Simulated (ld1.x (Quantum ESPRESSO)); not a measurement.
* Element: gold (Au)
* Generator: ld1.x (Quantum ESPRESSO) 7.5
* Type: norm-conserving RRKJ (Kleinman–Bylander form)
* Functional: LDA (PZ)
* Relativity: scalar-relativistic
* Frozen core: [Xe] 4f14
* Valence charge: 11
* Reference configuration: 5d10 6s1 6p0
* Partial waves: 6p (bound, empty): rc 1.25 bohr; 5d (bound): rc 2.00 bohr; 6s (bound): rc 2.40 bohr
* Local potential: the s channel
* Core correction: a·sin(br)/r model core inside 0.80 bohr
* rho0: 0.02

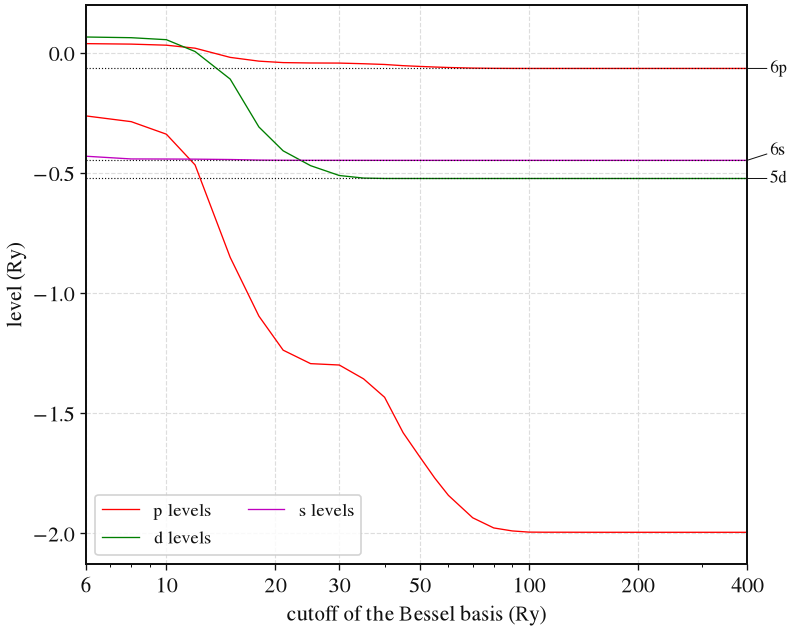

The pseudo-atom Hamiltonian at the reference potential is diagonalised in spherical Bessel functions (20 bohr box) up to the cutoff. Curves: the lowest levels of each channel that holds a bound state. Dotted lines: the all-electron valence levels.

> Does every curve settle on an all-electron level?

Ghost state below the valence levels: p at -27.2 eV. A ghost is a curve that settles on no dotted line: a bound state with no counterpart among the valence levels. In Ry: p -2.00.

> Does the ghost need a high cutoff to show?

The lowest p curve lies clearly below the lowest valence level of its channel already at the lowest cutoff, 6 Ry, and ends at -2.00 Ry.

> Read the all-electron valence levels.

6p: -0.07 Ry; 5d: -0.52 Ry; 6s: -0.45 Ry.

The run behind this took 2.8 s (wall time) on one thread (processor not recorded).
